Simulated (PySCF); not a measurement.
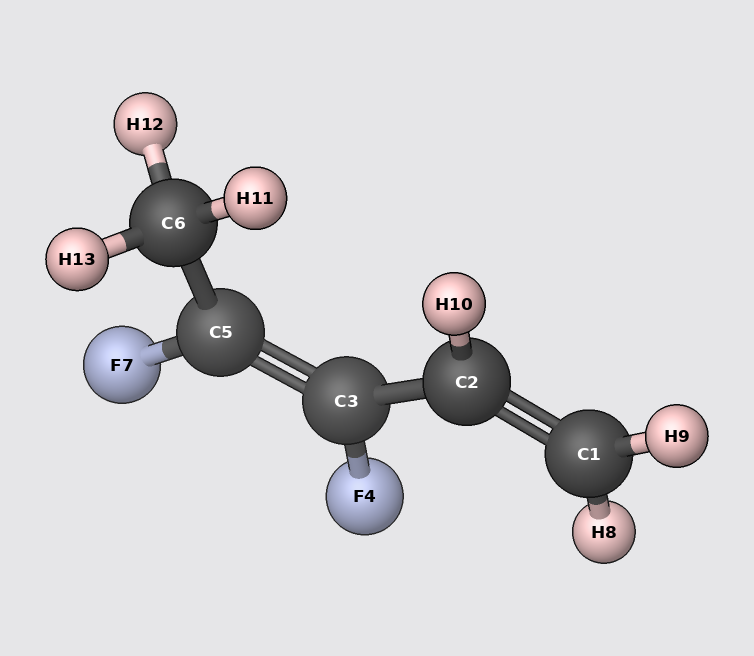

The geometry was computed by an optimisation with PBE0-D3(BJ)/def2-SVP. No frequency run is at hand to confirm it as a minimum. Properties computed with delta-SCF UKS SCAN, pcX-2 on the ionised atom, pcseg-1 elsewhere, spin-free X2C (PySCF 2.14.0).

Give the core-electron binding energies (to vacuum) of C1 1s, C2 1s, C3 1s, F4 1s, C5 1s, C6 1s, F7 1s.

| atom | level | binding energy (eV) |
| --- | --- | --- |
| C1 | 1s | 290.0 |
| C2 | 1s | 291.0 |
| C3 | 1s | 292.8 |
| F4 | 1s | 693.0 |
| C5 | 1s | 292.6 |
| C6 | 1s | 291.5 |
| F7 | 1s | 693.0 |

Time and hardware: the PySCF run behind this (13 atoms in its input) took 61 s (wall time) on one thread of Arm Neoverse V2, with a peak memory of 0.61 GiB. The host was shared with other jobs, which can slow a run.
